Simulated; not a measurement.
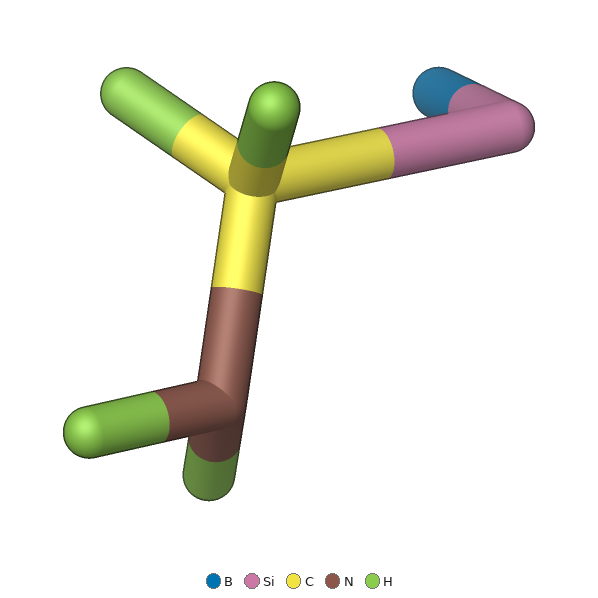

Computed geometry: PBE0-D4/def2-TZVP optimisation. No frequency run is at hand to confirm it as a minimum. Method: RKS PBE0-D4/def2-TZVPP.

Question: Give the dispersion correction at this level.

Answer: −14.5 kJ/mol.

Question: Give the LUMO energy (Kohn–Sham orbital) at this level.

Answer: −4.06 eV.

Question: Estimate the HOMO energy (Kohn–Sham orbital).

Answer: −5.69 eV.

The PBE0-D4/def2-TZVPP run behind this (8 atoms in its input) needed 5.5 s of wall time on 2 threads of Arm Neoverse V1. The host was shared, so the time is rough. The program was a development build.
